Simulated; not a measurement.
## Surface bands of Ge(111)-(1x1)-Bi, T4 site, H below

Aim: the slab bands of Ge(111)-(1x1)-Bi, T4 site, H below, with their weight on the outer layers.

Method: plane-wave DFT, PBE, built-in PAW, in the first sound run; inputs show where later runs differ.

### Step 1. Starting point

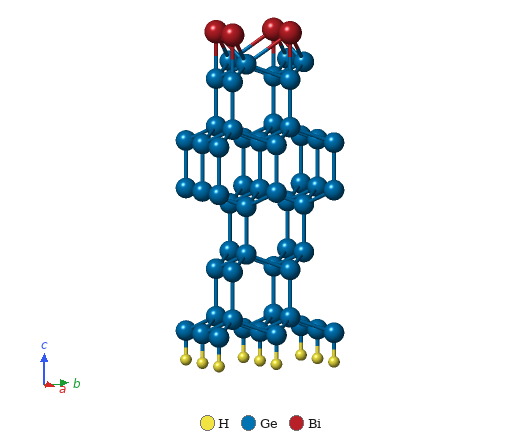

The starting structure, seen from the side, with the c axis up (hydrogen yellow, germanium blue, bismuth red). 2×2×1 cells are drawn. Some periodic images of atoms are drawn too.

The cell holds 12 atoms: 1 H, 10 Ge and 1 Bi. Cell: a = 4.002 Å, b = 4.002 Å, c = 34.988 Å, α = 90.0°, β = 90.0°, γ = 120.0°. Vacuum lies along c.

### Step 2. Relaxing the slab

The structure is relaxed first, because levels and dipoles at a surface follow the positions of the outer atoms.

input.yaml

```yaml
crystal:
  lattice:
    - [4.00222438, 0.0, 0.0]
    - [-2.00111219, 3.46602799, 0.0]
    - [0.0, 0.0, 34.9881607254]
  atoms:
    - { symbol: H, position: [0.0, 0.0, 0.257229869] }
    - { symbol: Ge, position: [0.0, 0.0, 0.3001015138] }
    - { symbol: Ge, position: [0.66666667, 0.33333333, 0.3234508587] }
    - { symbol: Ge, position: [0.66666667, 0.33333333, 0.3934988933] }
    - { symbol: Ge, position: [0.33333333, 0.66666667, 0.4168482382] }
    - { symbol: Ge, position: [0.33333333, 0.66666667, 0.4868962727] }
    - { symbol: Ge, position: [0.0, 0.0, 0.5102456176] }
    - { symbol: Ge, position: [0.0, 0.0, 0.5802936522] }
    - { symbol: Ge, position: [0.66666667, 0.33333333, 0.6036429971] }
    - { symbol: Ge, position: [0.66666667, 0.33333333, 0.6736910316] }
    - { symbol: Ge, position: [0.33333333, 0.66666667, 0.6970403765] }
    - { symbol: Bi, position: [0.66666667, 0.33333333, 0.742770131] }
kpoints:
  mp_grid: { grid: [12, 12, 1] }
hamiltonian:
  xc: pbe
scf:
  occupations: { method: fermi_dirac, width: 0.1 }
  convergence: { dr2_threshold: 1.0e-08 }
efield:
  axis: 3
  dipole_correction: true
  ramp_position: 0.97
  ramp_width: 0.06
relax:
  f_tol: 0.01
  max_steps: 60
  constraints: [{ sites: [1, 2, 3, 4] }]
output:
  write_potential: true
  write_density: true
  volumetric_format: npy
```

Run with:

```bash
> dft run input.yaml --threads 4 --pin off --max-ram 12288MiB --backend cpu --events-out ev --progress --plain --runs-dir out
```

Numbers of over 12 decimals in the logs are rounded to 6 here.

Log:

```text
Engine: dft, aarch64-unknown-linux-gnu
Pseudopotentials: kind: paw
Pseudopotential: H, paw, valence charge 1, recommended cutoff 420 eV (normal), H.paw
Pseudopotential: Ge, paw, valence charge 14, recommended cutoff 420 eV (normal), Ge.paw
Pseudopotential: Bi, paw, valence charge 15, recommended cutoff 420 eV (normal), Bi.paw
Functional definition: PBE
  parameter kappa = 0.804
  parameter beta = 0.066725
  exchange = pbe_x(kappa = kappa, mu = beta*pi^2/3)
  correlation = pbe_c(beta = beta)
Crystal: 12 atoms, lattice volume = 485.350 Å³
Basis set: ecut = 420 eV, 9549 PW (Γ), exchange–correlation on 54×54×480 points (8 copies of the dense FFT grid, shifted against one another)
Bands: 94, of which v1, the nominal top of the filled ones, is band 78 counted from 1 (77 counted from 0)
Symmetry: 6 space group operations
Space group: P3m1 (ITA 156), of the structure as read, at distance tolerance 7.9e-5 Å
k-points: 19 of 144 (time reversal used)
Non-local potential: H, projectors of the file, l = 0: 2, l = 1: 1
Non-local potential: Ge, projectors of the file, l = 0: 2, l = 1: 2, l = 2: 3, l = 3: 1
Non-local potential: Bi, projectors of the file, l = 0: 2, l = 1: 2, l = 2: 2, l = 3: 2
PAW form: soft (Blöchl's): semilocal exchange-correlation on the pseudo side does not see the compensation charge
PAW one-centre angular grid: H, 110 points (default); XC on 64 Gauss nodes
PAW one-centre angular grid: Ge, 590 points (default); XC on 64 Gauss nodes
PAW one-centre angular grid: Bi, 590 points (default); XC on 64 Gauss nodes
Initial density: superposition of atomic densities (neutral atoms: chi_scale 0, normalization atom), corrected by the library's trained network
Initial wavefunctions: pseudopotential atomic-orbital guess
Functional: x = pbe(κ = 0.804, μ = 0.219515), c = pbe(β = 0.066725)
SCF iter   1: F=—  HF=-55358.895695 eV  |F-HF|=—  |Δ(HF+E_count)|=         —  Δρ=2.51e-3  dr2=2.96e-1  ethr=1.77e-3  p=0.067 e·Å  D=2.51e-2 V/Å  ΔV_dip=-0.88 eV  dr2_dipole=2.29e-2  V_vac-E_F(+/−)=3.08/3.96 eV  ⟨swp⟩=6.9  Hψ=6989  notcnv=0  defer=15
efield: sawtooth ramp at fractional position 0.9700 (set: `efield.ramp_position`, or a place that a band, a saddle search or an elastic batch's reference lends), width 0.0600; the density the first Hamiltonian is built on has a dipole p = 0.067 e·Å; the dipole correction subtracts the counter field D = 2.51e-2 V/Å, which shifts the + side's vacuum level by -0.88 eV against the − side's; the planar-averaged density in the ramp window peaks in size at 2.2e-5 e/Å³
preconditioner: auto → LDOS  [metal: Δε(μ)=0.091 eV  Ē_g=22.103 eV  σ=0.100 eV  W_gap=0.22  n_scr=114 (ndim 8)  ℏωp=21.1 eV  f_vac=0.462  D(μ)=2.17/eV (n_scr^D=10)  β→1.0]
SCF iter   2: F=—  HF=-55358.887766 eV  |F-HF|=—  |Δ(HF+E_count)|=   7.93e-3  Δρ=1.82e-3  dr2=1.26e-1  ethr=1.90e-4  p=0.077 e·Å  D=2.89e-2 V/Å  ΔV_dip=-1.01 eV  dr2_dipole=2.67e-2  V_vac-E_F(+/−)=3.29/4.30 eV  ⟨swp⟩=3.2  Hψ=3065  notcnv=0  defer=56
SCF iter   3: F=—  HF=-55358.875716 eV  |F-HF|=—  |Δ(HF+E_count)|=   1.21e-2  Δρ=1.01e-3  dr2=6.13e-2  ethr=8.09e-5  p=0.026 e·Å  D=9.57e-3 V/Å  ΔV_dip=-0.33 eV  dr2_dipole=2.66e-3  V_vac-E_F(+/−)=3.30/3.64 eV  ⟨swp⟩=3.0  Hψ=3541  notcnv=0  defer=54
SCF iter   4: F=—  HF=-55358.867843 eV  |F-HF|=—  |Δ(HF+E_count)|=   7.87e-3  Δρ=3.69e-4  dr2=4.51e-3  ethr=3.93e-5  p=0.041 e·Å  D=1.54e-2 V/Å  ΔV_dip=-0.54 eV  dr2_dipole=2.13e-5  V_vac-E_F(+/−)=3.33/3.86 eV  ⟨swp⟩=1.5  Hψ=2127  notcnv=0  defer=51
SCF iter   5: F=—  HF=-55358.867231 eV  |F-HF|=—  |Δ(HF+E_count)|=   6.11e-4  Δρ=1.25e-4  dr2=3.26e-4  ethr=2.89e-6  p=0.042 e·Å  D=1.55e-2 V/Å  ΔV_dip=-0.54 eV  dr2_dipole=5.73e-6  V_vac-E_F(+/−)=3.34/3.88 eV  ⟨swp⟩=2.1  Hψ=2166  notcnv=0  defer=51
SCF iter   6: F=—  HF=-55358.867221 eV  |F-HF|=—  |Δ(HF+E_count)|=   1.01e-5  Δρ=5.13e-5  dr2=4.73e-5  ethr=2.09e-7  p=0.041 e·Å  D=1.54e-2 V/Å  ΔV_dip=-0.54 eV  dr2_dipole=9.38e-8  V_vac-E_F(+/−)=3.35/3.89 eV  ⟨swp⟩=2.0  Hψ=2105  notcnv=0  defer=51
SCF iter   7: F=—  HF=-55358.866913 eV  |F-HF|=—  |Δ(HF+E_count)|=   3.08e-4  Δρ=1.93e-5  dr2=4.07e-6  ethr=3.03e-8  p=0.041 e·Å  D=1.53e-2 V/Å  ΔV_dip=-0.53 eV  dr2_dipole=5.10e-9  V_vac-E_F(+/−)=3.36/3.89 eV  ⟨swp⟩=2.0  Hψ=2098  notcnv=0  defer=51
SCF iter   8: F=—  HF=-55358.866975 eV  |F-HF|=—  |Δ(HF+E_count)|=   6.23e-5  Δρ=5.68e-6  dr2=4.30e-7  ethr=2.61e-9  p=0.041 e·Å  D=1.52e-2 V/Å  ΔV_dip=-0.53 eV  dr2_dipole=1.33e-8  V_vac-E_F(+/−)=3.36/3.89 eV  ⟨swp⟩=2.0  Hψ=3081  notcnv=0  defer=53
SCF iter   9: F=—  HF=-55358.866975 eV  |F-HF|=—  |Δ(HF+E_count)|=   8.30e-8  Δρ=1.91e-6  dr2=4.51e-8  ethr=2.76e-10  p=0.041 e·Å  D=1.52e-2 V/Å  ΔV_dip=-0.53 eV  dr2_dipole=7.11e-9  V_vac-E_F(+/−)=3.36/3.89 eV  ⟨swp⟩=2.0  Hψ=3128  notcnv=0  defer=53
SCF iter  10: F=—  HF=-55358.866975 eV  |F-HF|=—  |Δ(HF+E_count)|=   3.92e-8  Δρ=8.30e-7  dr2=1.10e-8  ethr=6.41e-12  p=0.041 e·Å  D=1.52e-2 V/Å  ΔV_dip=-0.53 eV  dr2_dipole=2.99e-9  V_vac-E_F(+/−)=3.36/3.89 eV  ⟨swp⟩=9.8  Hψ=12031  notcnv=0
SCF iter  11: F=-55358.866975 eV  HF=-55358.866975 eV  |F-HF|=2.78e-9  |Δ(HF+E_count)|=   4.34e-9  Δρ=3.90e-7  dr2=3.67e-9  ethr=6.41e-12  p=0.041 e·Å  D=1.52e-2 V/Å  ΔV_dip=-0.53 eV  dr2_dipole=1.02e-9  V_vac-E_F(+/−)=3.36/3.89 eV  ⟨swp⟩=8.8  Hψ=11100  notcnv=0
SCF 1 converged in 11 iterations: F = -55358.866975 eV  dr2 = 3.67e-9
  greatest PAW one-centre occupation: 0.998 electrons in one spin orbital (limit 2), on the Ge atom at site 9 (counted from 0), in its partial waves of l = 2
relax step   1: F+E_penalty+E_count = -55358.86697533 eV  Δ(F+E_penalty+E_count) = +0.000e0 eV  max|allowed force component| = 5.573e0 eV/Å  Δτ_max = 0.0000 Å  (11 SCF iters, accepted)
Initial density: handed on by an earlier stage of this run
Initial wavefunctions: those handed on with the density
iter 1 solved again at ethr=2.12e-4 eV; its pass at ethr=3.10e-3 eV (dr2=3.30e-1 eV) is discarded
SCF iter   1: F=—  HF=-55359.915790 eV  |F-HF|=—  |Δ(HF+E_count)|=         —  Δρ=4.07e-3  dr2=3.29e-1  ethr=2.12e-4  p=0.041 e·Å  D=1.52e-2 V/Å  ΔV_dip=-0.53 eV  dr2_dipole=2.63e-2  V_vac-E_F(+/−)=3.43/3.96 eV  ⟨swp⟩=1.2  Hψ=6389  notcnv=0  defer=39
[...]
relax step   6: F+E_penalty+E_count = -55360.71247231 eV  Δ(F+E_penalty+E_count) = -6.164e-2 eV  max|allowed force component| = 8.397e-2 eV/Å  Δτ_max = 0.1930 Å  (10 SCF iters, accepted)
[...]
relax step   7: F+E_penalty+E_count = -55360.73548211 eV  Δ(F+E_penalty+E_count) = -2.301e-2 eV  max|allowed force component| = 5.666e-2 eV/Å  Δτ_max = 0.1950 Å  (10 SCF iters, accepted)
[...]
relax step   8: F+E_penalty+E_count = -55360.73634014 eV  Δ(F+E_penalty+E_count) = -8.580e-4 eV  max|allowed force component| = 1.262e-2 eV/Å  Δτ_max = 0.0274 Å  (9 SCF iters, accepted)
SCF iter   1: F=—  HF=-55360.736595 eV  |F-HF|=—  |Δ(HF+E_count)|=         —  Δρ=1.70e-4  dr2=1.95e-4  ethr=7.31e-7  p=0.016 e·Å  D=6.03e-3 V/Å  ΔV_dip=-0.21 eV  dr2_dipole=2.92e-5  V_vac-E_F(+/−)=4.16/4.37 eV  ⟨swp⟩=2.5  Hψ=2913  notcnv=0  defer=52
efield: sawtooth ramp at fractional position 0.9700 (set: `efield.ramp_position`, or a place that a band, a saddle search or an elastic batch's reference lends), width 0.0600; the density the first Hamiltonian is built on has a dipole p = 0.016 e·Å; the dipole correction subtracts the counter field D = 6.03e-3 V/Å, which shifts the + side's vacuum level by -0.21 eV against the − side's; the planar-averaged density in the ramp window peaks in size at 2.5e-5 e/Å³
preconditioner: auto → LDOS  [metal: Δε(μ)=0.032 eV  Ē_g=21.828 eV  σ=0.100 eV  W_gap=0.08  n_scr=114 (ndim 8)  ℏωp=21.1 eV  f_vac=0.425  D(μ)=2.76/eV (n_scr^D=10)  β→1.0]
SCF iter   2: F=—  HF=-55360.736589 eV  |F-HF|=—  |Δ(HF+E_count)|=   5.80e-6  Δρ=3.78e-5  dr2=2.23e-5  ethr=1.25e-7  p=0.016 e·Å  D=6.01e-3 V/Å  ΔV_dip=-0.21 eV  dr2_dipole=3.10e-9  V_vac-E_F(+/−)=4.16/4.37 eV  ⟨swp⟩=2.0  Hψ=2298  notcnv=0  defer=52
SCF iter   3: F=—  HF=-55360.736332 eV  |F-HF|=—  |Δ(HF+E_count)|=   2.57e-4  Δρ=2.27e-5  dr2=1.52e-5  ethr=1.43e-8  p=0.016 e·Å  D=6.04e-3 V/Å  ΔV_dip=-0.21 eV  dr2_dipole=2.27e-6  V_vac-E_F(+/−)=4.16/4.37 eV  ⟨swp⟩=2.0  Hψ=3196  notcnv=0  defer=52
SCF iter   4: F=—  HF=-55360.736325 eV  |F-HF|=—  |Δ(HF+E_count)|=   7.63e-6  Δρ=7.31e-6  dr2=2.01e-6  ethr=9.75e-9  p=0.016 e·Å  D=6.07e-3 V/Å  ΔV_dip=-0.21 eV  dr2_dipole=7.32e-7  V_vac-E_F(+/−)=4.16/4.37 eV  ⟨swp⟩=2.0  Hψ=2094  notcnv=0  defer=52
SCF iter   5: F=—  HF=-55360.736391 eV  |F-HF|=—  |Δ(HF+E_count)|=   6.67e-5  Δρ=4.03e-6  dr2=6.00e-7  ethr=1.29e-9  p=0.016 e·Å  D=6.03e-3 V/Å  ΔV_dip=-0.21 eV  dr2_dipole=3.90e-9  V_vac-E_F(+/−)=4.16/4.37 eV  ⟨swp⟩=2.0  Hψ=2032  notcnv=0  defer=52
SCF iter   6: F=—  HF=-55360.736391 eV  |F-HF|=—  |Δ(HF+E_count)|=   1.18e-8  Δρ=2.07e-6  dr2=1.00e-7  ethr=3.85e-10  p=0.016 e·Å  D=6.06e-3 V/Å  ΔV_dip=-0.21 eV  dr2_dipole=3.98e-8  V_vac-E_F(+/−)=4.16/4.37 eV  ⟨swp⟩=2.0  Hψ=1936  notcnv=0  defer=52
SCF iter   7: F=—  HF=-55360.736391 eV  |F-HF|=—  |Δ(HF+E_count)|=   1.25e-8  Δρ=8.69e-7  dr2=1.70e-8  ethr=6.42e-11  p=0.016 e·Å  D=6.05e-3 V/Å  ΔV_dip=-0.21 eV  dr2_dipole=2.08e-10  V_vac-E_F(+/−)=4.16/4.37 eV  ⟨swp⟩=2.0  Hψ=2085  notcnv=0  defer=52
SCF iter   8: F=-55360.736391 eV  HF=-55360.736391 eV  |F-HF|=5.77e-9  |Δ(HF+E_count)|=  9.97e-10  Δρ=4.84e-7  dr2=1.27e-9  ethr=6.41e-12  p=0.016 e·Å  D=6.05e-3 V/Å  ΔV_dip=-0.21 eV  dr2_dipole=3.17e-11  V_vac-E_F(+/−)=4.16/4.37 eV  ⟨swp⟩=8.4  Hψ=10205  notcnv=0
SCF 9 converged in 8 iterations: F = -55360.736391 eV  dr2 = 1.27e-9
relax step   9: F+E_penalty+E_count = -55360.73639148 eV  Δ(F+E_penalty+E_count) = -5.133e-5 eV  max|allowed force component| = 6.122e-3 eV/Å  Δτ_max = 0.0079 Å  (8 SCF iters, accepted)
NSCF: frozen V_eff on 19 k-points
the band table was solved once a step of the walk had ended and its energy, with any forces and stress, was formed, with the checks that follow a solve (8285 applications of the Hamiltonian). They found nothing against the state; the energy, forces and stress were not computed again (output.eigenvalues in the input reference)
WARN: The output density's exchange-correlation potential varies sharply where the density is thin. Do not read a vacuum level from v_tot or v_xc, or from such a field of the output density. On a cell that repeats whose density bears no net charge and no dipole along the vacuum's axis use v_es (v_loc + v_h of the components); under efield.dipole_correction with no amplitude use v_es + v_field, which holds any externa [...]
SCF converged after 8 iterations
Free energy (F): -55360.736391 eV
Harris-Foulkes:  -55360.736391 eV  (|F-HF|=5.77e-9)
Internal energy: -55360.645858 eV  (E = F + TS)
E sigma→0 (E₀):  -55360.691125 eV
Entropy (-TS):   -0.090534 eV (-7.544 meV/atom)
Fermi energy:    2.691198 eV
Dipole field:    D = 0.006044 V/Å  (p = 0.016210 e·Å, saw-weighted, corrected)
Work function:   Φ+ = 4.1583 eV   Φ− = 4.3698 eV
Levels:          The Fermi level and band energies are counted from a zero that moves with the ramp; work functions are not
--- Per-component energies (eV) ---
  E_band       = -2499.449975
  E_kinetic    = 1423.386411
  E_local      = -224577.303803  (includes V_loc(G=0)·N_el)
  E_nonlocal   = 4742.621091
  E_hartree    = 110059.481042
  E_xc         = -912.428444
  E_vxc        = -796.930632  (∫ρ·V_xc dr)
  E_paw        = -30858.602206  (= ΣΔE_a)
  E_vpaw       = -3409.278114  (= ΣTr[D̂ρ^β])
  E_aug_tail   = 0.001539  (compensation charges beyond the density's cutoff)
  E_efield     = 0.000049  (sawtooth field / dipole correction)
  E_vefield    = -0.908718  (∫n·V_field dr)
  E_ewald      = 84762.198464
  E_smearing   = -0.090534  (= −TS)
  E_closure    = -0.000000  (closes the sum)
  Σ components = -55360.736391   (vs F -55360.736391, Δ=0.00e0)
--- Forces (eV/Å), atoms counted from 1 ---
  atom   1  H      0.00000000    -0.00000000    -0.00001612
  atom   2  Ge     0.00000000     0.00000000    -0.02711461
  atom   3  Ge     0.00000000    -0.00000000    -0.18443363
  atom   4  Ge     0.00000000     0.00000000    -0.09485943
  atom   5  Ge     0.00000000    -0.00000000     0.30753339
  atom   6  Ge     0.00000000     0.00000000     0.00118158
  atom   7  Ge     0.00000000    -0.00000000    -0.00339849
  atom   8  Ge     0.00000000     0.00000000    -0.00166585
  atom   9  Ge    -0.00000000    -0.00000000     0.00050896
  atom  10  Ge     0.00000000     0.00000000     0.00612242
  atom  11  Ge    -0.00000000     0.00000000    -0.00229152
  atom  12  Bi     0.00000000    -0.00000000    -0.00155344
  max |Σ_I F_I| component: 1.33e-5 eV/Å
--- Band table (eV; the first three rows and the last of 19) ---
  k-point 0: bands = [... 74 lower, 2.5444, 2.5655, 2.8642, 2.8642, 3.2250, 3.5105, 3.6515, 3.8267, ... 12 higher]
  k-point 1: bands = [... 74 lower, 2.2068, 2.3959, 2.7274, 3.4249, 3.9500, 3.9893, 4.2922, 4.3556, ... 12 higher]
  k-point 2: bands = [... 74 lower, 1.9550, 2.0409, 2.3913, 2.8950, 3.6812, 4.4230, 4.5603, 4.5979, ... 12 higher]
  k-point 18: bands = [... 74 lower, 0.2867, 0.2871, 0.3713, 1.2824, 2.8101, 3.4834, 4.6198, 4.7892, ... 12 higher]
--- Relaxed structure (9 steps of the walk, 9 accepted, 0 SCFs on fresh bases) ---
  F+E_penalty+E_count = -55360.73639148 eV   max|allowed force component| = 6.122e-3 eV/Å
  atoms:
    - { symbol: H, position: [-4.8655295343090153e-17, 2.7142677991729035e-17, 0.255589] }
    - { symbol: Ge, position: [-4.7287276706707395e-17, 2.775557561562891e-17, 0.3001015138] }
    - { symbol: Ge, position: [0.666667, 0.333333, 0.3234508587] }
    - { symbol: Ge, position: [0.666667, 0.333333, 0.393499] }
    - { symbol: Ge, position: [0.333333, 0.666667, 0.416848] }
    - { symbol: Ge, position: [0.333333, 0.666667, 0.488013] }
    - { symbol: Ge, position: [-4.5094963083326207e-17, 2.8737772622949303e-17, 0.512875] }
    - { symbol: Ge, position: [-4.419017216457328e-17, 2.914313567099676e-17, 0.584008] }
    - { symbol: Ge, position: [0.666667, 0.333333, 0.609329] }
    - { symbol: Ge, position: [0.666667, 0.333333, 0.682823] }
    - { symbol: Ge, position: [0.333333, 0.666667, 0.716950] }
    - { symbol: Bi, position: [0.666667, 0.333333, 0.776788] }
```

Elapsed: 6.4 min, on 4 threads of Arm Neoverse N1, shared host; peak memory 1.7 GiB.

Relaxation path:

| step | energy less that of the first step (eV) | largest force component (eV/Å) |
| --- | --- | --- |
| 1 | 0.0000 | 5.5727 |
| 2 | -1.0139 | 2.4034 |
| 3 | -1.4496 | 1.3106 |
| 4 | -1.6769 | 0.5244 |
| 5 | -1.7839 | 0.2326 |
| 6 | -1.8455 | 0.0840 |
| 7 | -1.8685 | 0.0567 |
| 8 | -1.8694 | 0.0126 |
| 9 | -1.8694 | 0.0061 |

Forces are held to the 6 operations that the run works with; a distortion that breaks them can't arise in this run.

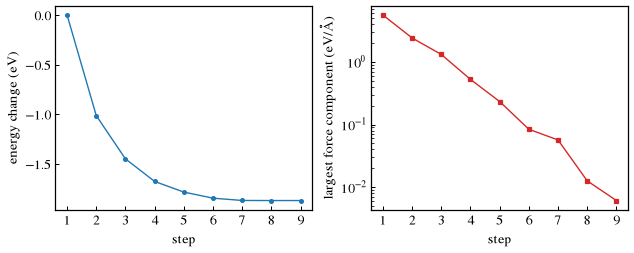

Energy and largest force along the relaxation.

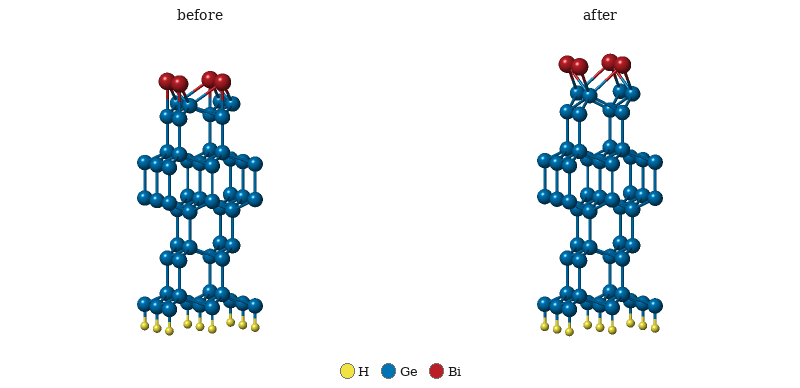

Before and after, at one scale.

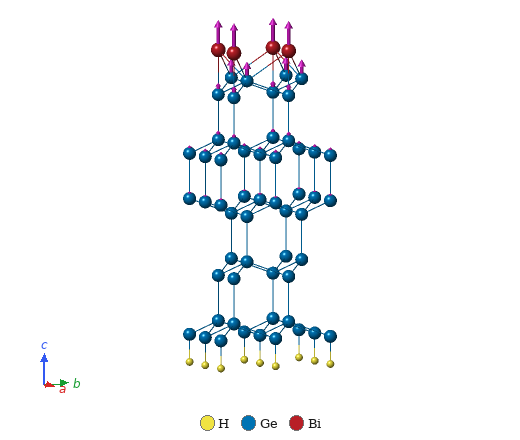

Displacements in the relaxation, exaggerated; the longest in the cell stands for 1.19 Å. 2×2×1 cells are drawn. Some periodic images of atoms are drawn too.

The atoms that moved most (Å):

| atom | dx | dy | dz | length |
| --- | --- | --- | --- | --- |
| Bi12 | 0.000 | 0.000 | 1.190 | 1.190 |
| Ge11 | 0.000 | 0.000 | 0.697 | 0.697 |
| Ge10 | 0.000 | 0.000 | 0.320 | 0.320 |
| Ge9 | 0.000 | 0.000 | 0.199 | 0.199 |
| Ge8 | 0.000 | 0.000 | 0.130 | 0.130 |
| Ge7 | 0.000 | 0.000 | 0.092 | 0.092 |
| H1 | 0.000 | 0.000 | -0.057 | 0.057 |
| Ge6 | 0.000 | 0.000 | 0.039 | 0.039 |

Numbers from this step:

| Item | Value |
| --- | --- |
| energy at zero smearing | -55360.6911 eV |
| work function, upper face | 4.158 eV |
| work function, lower face | 4.370 eV |
| dipole along the normal | 0.01621 e·Å |
| step between the vacuum levels | -0.2115 eV |

The relaxation took 9 steps and lowered the energy by 1.9 eV; the largest force on the free atoms ends at 0.0061 eV/Å.

The work function of the upper face is 4.16 eV.

(Part 1 of 3 ends here.)

[Logs are printed without paths, hosts, clocks, repeated set-up lines and the standing remarks that a program may print on its own settings, such as how far it seeks lower states.]

[Hosts, paths, dates, database ids (printed as entryN), source tags and the programs' standing remarks are cut or masked in the printed files.]

[Maps of the electrostatic potential energy from the program leave out the sawtooth potential of an applied field or a dipole correction, so their vacuum need not be flat; planar profiles and work functions include it.]
